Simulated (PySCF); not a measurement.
**C$_{3}$H$_{8}$S: NMR shielding calculation**

System: C$_{3}$H$_{8}$S (1-propanethiol).
Method: GIAO PBE0/pcSseg-1 NMR shielding, non-relativistic, gas phase (PySCF 2.14.0).

The geometry comes from this level: GFN2-xTB. Figures and captions count atoms from 1; the log counts them from 0 in places.

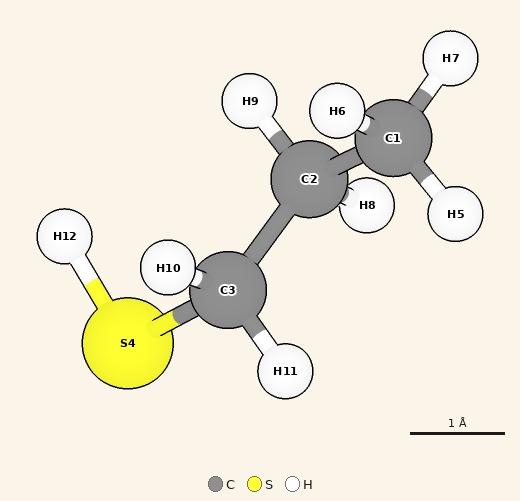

The structure (ball-and-stick view, seen at a tilt; atoms are numbered from 1 in the order of the input). Bond lengths as drawn: C–C 1.52 Å, C–H 1.09 Å, C–S 1.83 Å and H–S 1.33 Å.

The input
```
{"job": {"kind": "nmr", "xc": "PBE0", "basis": "pcSseg-1"}, "charge": 0, "multiplicity": 1}
C     -1.566486    -0.177860    -0.019578
C     -0.089626    -0.543743     0.069791
C      0.791323     0.637959    -0.301112
S      2.570097     0.227043    -0.229023
H     -1.826707     0.124050    -1.031460
H     -1.798114     0.644799     0.653616
H     -2.182438    -1.030393     0.255166
H      0.127395    -1.376885    -0.601909
H      0.145077    -0.865777     1.087779
H      0.616999     1.490799     0.355704
H      0.619857     0.944982    -1.332618
H      2.593822    -0.075661     1.067616
```

The first line tells a small driver script what to run in PySCF; the rest is the geometry in Å.

Run on 1 CPU thread, shared host.

Run as:
```bash
OMP_NUM_THREADS=1 python <driver script> task.json out
```

Output
```
coarse grid: 9848 points
cycle   1  E = -516.9487680471  dE =  1.754e-01  |g| = 3.075e-01  |ddm| = 2.874e+00
cycle   2  E = -516.9499353322  dE = -1.167e-03  |g| = 3.183e-01  |ddm| = 6.046e-01
cycle   3  E = -516.9764519749  dE = -2.652e-02  |g| = 3.214e-02  |ddm| = 2.881e-01
cycle   4  E = -516.9766739755  dE = -2.220e-04  |g| = 1.699e-02  |ddm| = 6.472e-02
cycle   5  E = -516.9767434155  dE = -6.944e-05  |g| = 3.311e-03  |ddm| = 2.151e-02
cycle   6  E = -516.9767455038  dE = -2.088e-06  |g| = 1.352e-03  |ddm| = 3.124e-03
final grid: 88352 points
cycle   7  E = -517.0034208157  dE = -2.278e-05  |g| = 7.737e-03  |ddm| = 2.067e-02
cycle   8  E = -517.0034124424  dE =  8.373e-06  |g| = 9.555e-03  |ddm| = 1.492e-02
cycle   9  E = -517.0034357021  dE = -2.326e-05  |g| = 5.539e-04  |ddm| = 8.989e-03
cycle  10  E = -517.0034357774  dE = -7.529e-08  |g| = 1.803e-04  |ddm| = 7.394e-04
cycle  11  E = -517.0034357853  dE = -7.821e-09  |g| = 2.820e-05  |ddm| = 1.447e-04
cycle  12  E = -517.0034357854  dE = -1.766e-10  |g| = 7.109e-06  |ddm| = 3.108e-05
```

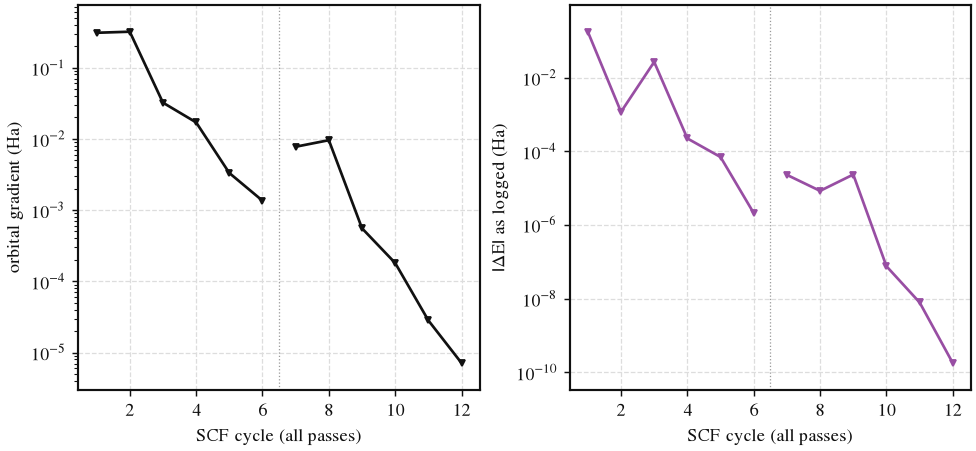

Convergence of the self-consistent field: orbital gradient and size of the energy change against the SCF cycle. The dotted line marks the change from a coarse to the final integration grid. The first 6 cycles use a coarse grid, the final grid takes over at cycle 7, and the field converges after 12 cycles in all.

```
converged SCF energy = -517.0034357854

GIAO shielding tensors (ppm)
atom      isotropic    diamagn.    paramagn.     s11        s22        s33       span
  0 C      170.327     247.177     -76.851    158.986    163.948    188.045     29.059
  1 C      151.326     248.045     -96.719    132.205    148.213    173.561     41.356
  2 C      153.228     248.900     -95.672    131.856    154.391    173.437     41.581
  3 S      578.340    1054.559    -476.219    423.779    508.174    803.067    379.288
  4 H       30.824      30.068       0.756     26.703     28.939     36.830     10.127
  5 H       30.823      30.286       0.537     26.706     29.102     36.661      9.954
  6 H       30.460      29.133       1.327     25.846     27.732     37.801     11.954
  7 H       29.893      31.192      -1.298     25.398     30.247     34.034      8.636
  8 H       30.454      32.111      -1.657     25.542     31.351     34.467      8.925
  9 H       29.051      31.111      -2.060     22.652     29.776     34.726     12.074
 10 H       29.787      30.713      -0.926     24.471     29.499     35.392     10.922
 11 H       30.317      29.817       0.500     23.325     28.711     38.915     15.590
```

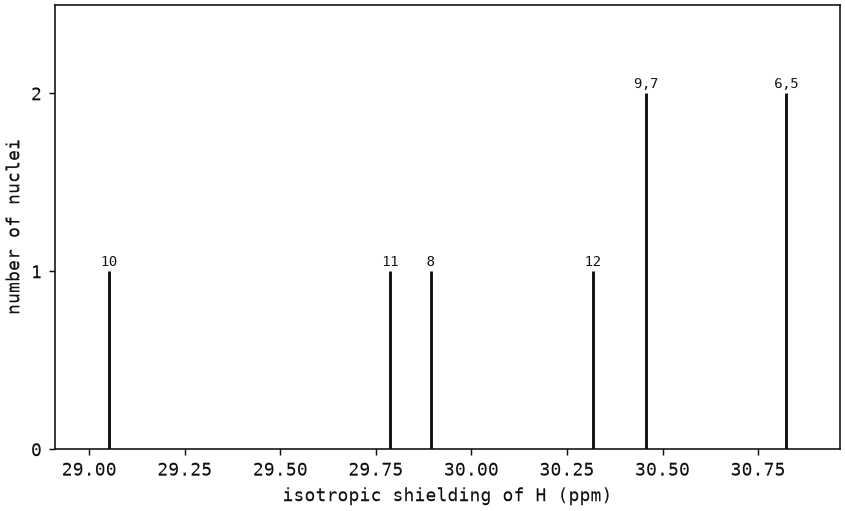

Isotropic shieldings of the hydrogen nuclei in this fixed geometry, labelled by atom number; shielding grows to the right, so chemical shift grows to the left. The least shielded is H10 (29.1 ppm), the most shielded H5 (30.8 ppm).

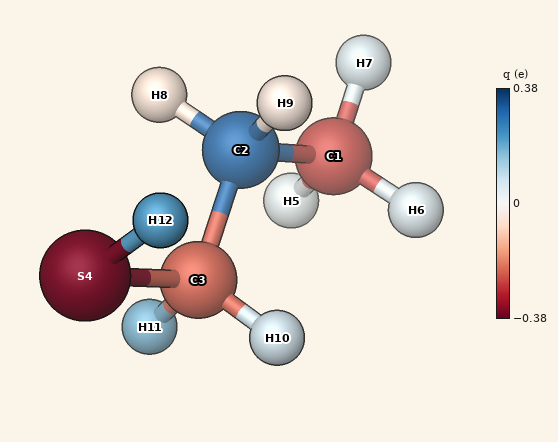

ESP-fitted charges, as the colour of each atom (ball-and-stick view, seen at a tilt; atoms are numbered from 1 in the order of the input). By element: C −0.26 to +0.30, S −0.36 and H −0.05 to +0.21 e.

Results in brief

- outcome: converged
- total energy: −517.003436 hartree
- HOMO: −6.72 eV
- LUMO: 0.68 eV
- dipole moment: 1.88 D
- isotropic shielding, C: 151.3 to 170.3 ppm
- isotropic shielding, S: 578.3 ppm
- isotropic shielding, H: 29.1 to 30.8 ppm
- wall time: 6.8 s
- peak memory: 0.53 GiB

Hardware: one thread of Arm Neoverse V2. The machine was shared with other jobs.
